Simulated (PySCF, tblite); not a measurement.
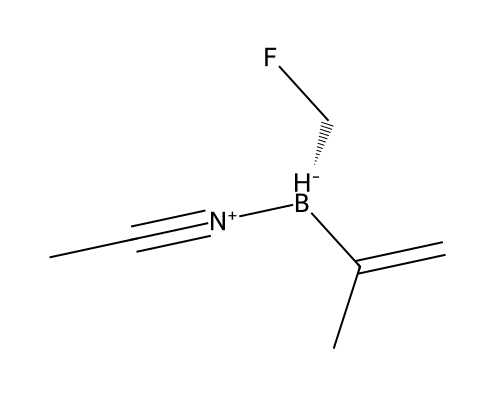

Skeletal drawing of a molecule.

**Transcribe the drawing into SMILES.**

C=C(C)[B@@H-](CF)[N+]#CC

**What is the molecular formula?**

C6H11BFN.

**An optimisation with GFN2-xTB gave a structure of which point group?**

C1.

More results for the same structure follow; atom numbers are the same in all pictures, views and colours differ. The geometry was computed by an optimisation with GFN2-xTB. A GFN2-xTB frequency run at this geometry shows a minimum.

### Dipole moment

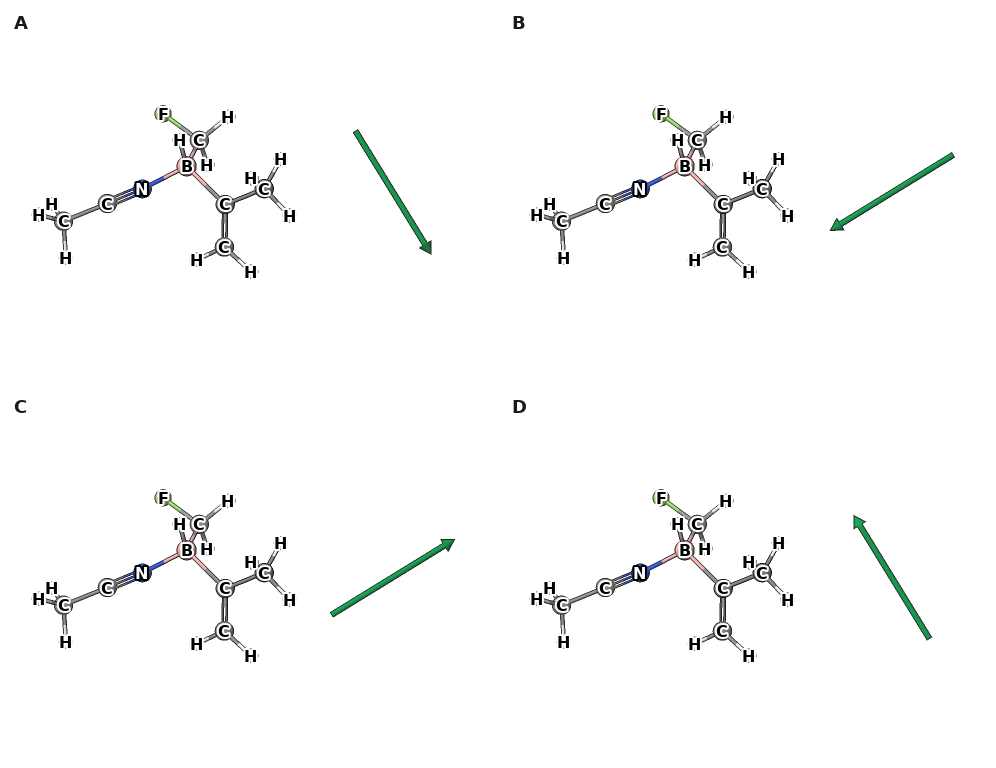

The same molecule four times, each with an arrow. A GFN2-xTB frequency run at this geometry shows a minimum. Properties computed with PBE0/pcSseg-1, gas phase (PySCF 2.14.0).

**Which arrow points along the dipole moment, from the negative to the positive end?**

B. The dipole moment is 6.24 D.

### Charges

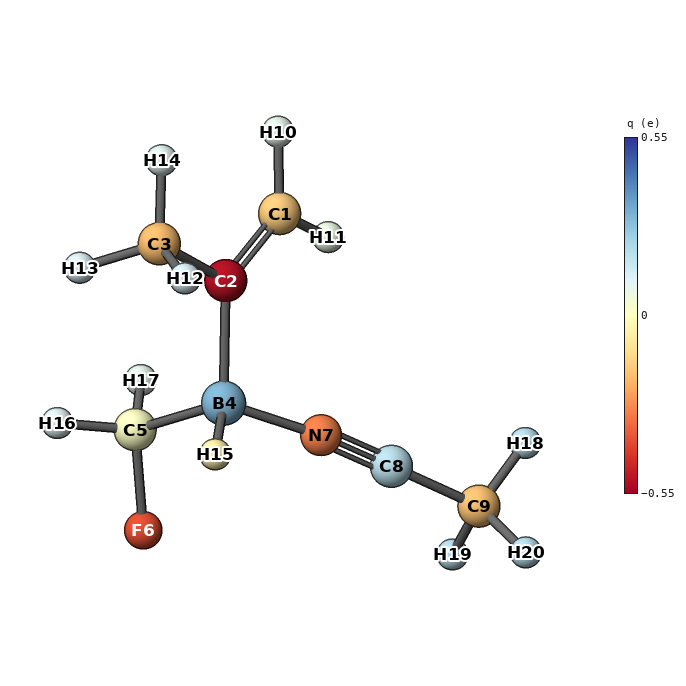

Atoms are coloured by their Mulliken charges. A GFN2-xTB frequency run at this geometry shows a minimum. Method: PBE0/pcSseg-1, gas phase (PySCF 2.14.0).

List the Mulliken charges.

```tsv
atom	value (e)
C1	−0.15
C2	−0.50
C3	−0.18
B4	0.29
C5	0.01
F6	−0.38
N7	−0.29
C8	0.18
C9	−0.17
H10	0.09
H11	0.07
H12	0.12
H13	0.11
H14	0.10
H15	−0.05
H16	0.10
H17	0.09
H18	0.18
H19	0.19
H20	0.18
```

### Bond orders

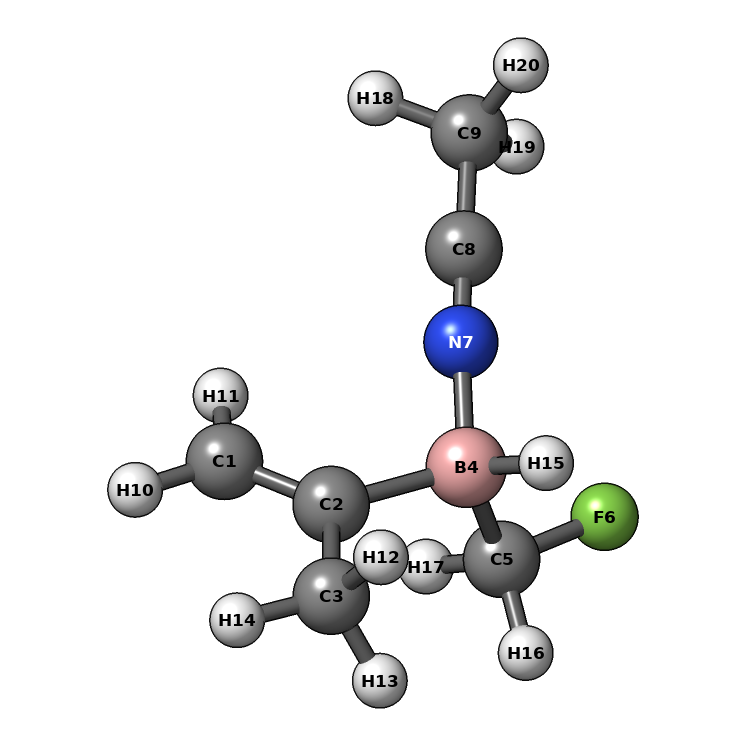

Every bond is drawn as one stick. A GFN2-xTB frequency run at this geometry shows a minimum. Computed with PBE0/pcSseg-1 (PySCF 2.14.0).

**Which bond between heavy atoms has the lowest Mayer bond order?**

B4–N7, 0.70, at 1.470 Å.

List the Mayer bond orders of C1–C2, C2–C3, C2–B4, B4–C5, B4–N7, C5–F6, N7–C8, C8–C9 (bonds between heavy atoms, one of each equivalent set).

| bond | Mayer order | length (Å) |
| --- | --- | --- |
| C1–C2 | 1.97 | 1.325 |
| C2–C3 | 1.08 | 1.501 |
| C2–B4 | 0.81 | 1.616 |
| B4–C5 | 0.92 | 1.648 |
| B4–N7 | 0.70 | 1.470 |
| C5–F6 | 0.82 | 1.394 |
| N7–C8 | 2.64 | 1.148 |
| C8–C9 | 1.05 | 1.428 |

Mulliken values depend strongly on the basis set and can even reverse the polarity of a bond. The geometry is semi-empirical. Around B such bond lengths and angles can be off by a tenth of an ångström or more and by several degrees, and values that hang on the shape move with them.

Wall times with 20 atoms in the input: PBE0/pcSseg-1 NMR shielding in PySCF, 59 s, on one thread of Arm Neoverse N1. The hosts were shared with other jobs.
